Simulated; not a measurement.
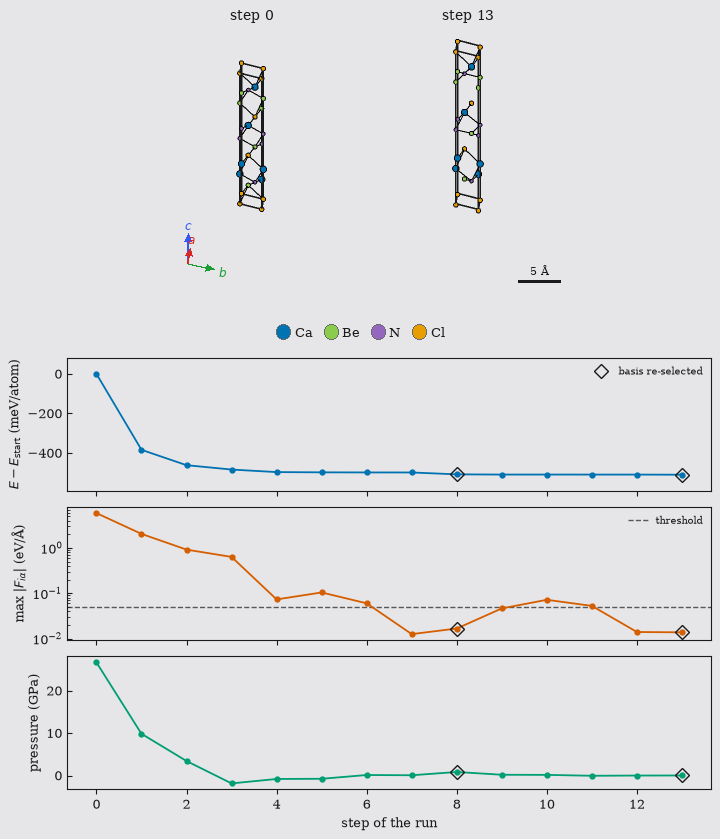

First and last geometry of a relaxation of solid CaBeNCl (a generated structure, set up in R3m) (coarse preliminary run), with the history of the run. A ball-and-stick model of the conventional cell (3 times the calculation's cell), seen from a free direction. Lengths and directions refer to the drawn axes.

Method: DFT PBE, scalar-relativistic, plane waves, PAW. Settings: plane-wave cutoff 420 eV; k-point mesh 9 × 9 × 9; occupations gaussian; smearing width 0.1 eV; no spin polarisation; cell and atoms relaxed; force threshold 0.05 eV/Å; at most 80 steps.

Did the run converge, and what did it change?

It converged. Over 11 accepted moves (13 points after the start) the energy falls by 510 meV per atom. The largest force component goes from 5.9 to 0.014 eV/Å. The pressure goes from 26.66 to 0.01 GPa. The SCF was repeated twice at an unchanged geometry on a basis and grid sized afresh for the cell, which shifted the energy by 9.5 meV per atom at most. The largest move relative to the cell is that of the Be atom, 0.47 Å along +c. Largest moves by element: Be 0.47 Å, N 0.33 Å, Cl 0.16 Å, Ca 0.02 Å. The volume changes by +25.3 %, with a = b 3.132 → 3.238 Å (+3.4 %), c 16.889 → 19.795 Å (+17.2 %). Among the contacts that change: Be–Cl 2.526 → 3.286 Å, Ca–N 2.091 → 2.444 Å, Be–N 2.091 → 1.919 Å, Ca–Cl 2.526 → 2.657 Å. Bond angles that change, for instance: Ca–N–Be 180.0° → 152.9°, N–Be–N 97.0° → 115.1°, Be–N–Be 97.0° → 115.1°. The space group stays R3m (No. 160). The run took about 50 core-seconds on a shared host.
